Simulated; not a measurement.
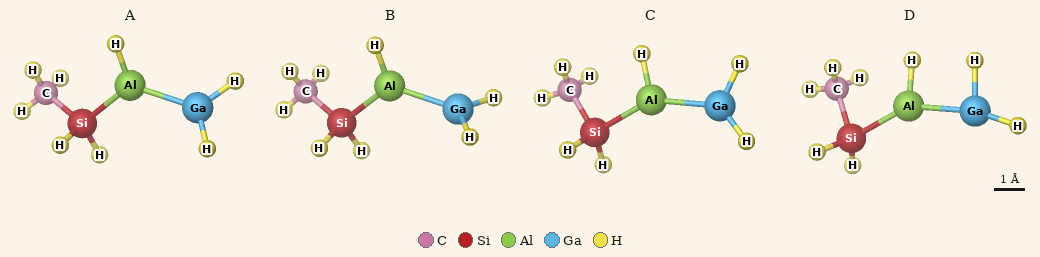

4 geometries from one relaxation of CH₈AlGaSi, in shuffled order. Style: ball-and-stick. Shown at a tilt.

The run was meant to prepare an end point of a later path (torsion) calculation, from a guessed geometry; whether the relaxed structure still is that end point isn't judged here.

Computed with RKS PBE/def2-SVP. Set-up: no spin polarisation; force threshold 0.015 eV/Å; at most 40 steps.

Question: Put them in the order of the run, from the start to the converged end.

Answer: D, C, A, B. They are steps 0, 5, 11, 21, at +28.7 kcal/mol, +6.91 kcal/mol, +1.25 kcal/mol relative to the last. The energy falls by 28.7 kcal/mol in 20 accepted moves (21 points after the start). The largest force component goes from 1.2 to 0.0088 eV/Å. The line search rejected the trial step at point 15 of the run, counted from 0. The atom that moves furthest after the best rigid fit is an H atom (2.10 Å). By element the largest moves are H 2.10 Å, Al 0.81 Å, Si 0.64 Å, C 0.46 Å, Ga 0.24 Å. Near-neighbour distances that change, for instance: Ga–H 1.744 → 1.596 Å, Ga–H 1.670 → 1.594 Å, Al–Si 2.439 → 2.478 Å, Al–H 1.581 → 1.616 Å. Among the angles between lasting bonds that change: Al–Ga–H 166.4° → 123.8°, Al–Ga–H 83.9° → 122.5°, Ga–Al–H 90.8° → 119.7°.

The PBE/def2-SVP relaxation behind this (12 atoms in its input) needed 3.6 min of wall time on 2 threads of Intel Xeon at 2.5 GHz (Skylake/Cascade Lake), with a peak memory of 0.18 GiB. Launch command: `dft run input.yaml --threads 2 --pin off --max-ram 3072MiB --backend cpu --events-out ev --progress --plain --runs-dir out`. The host was shared, so the time is rough. The program was a development build.
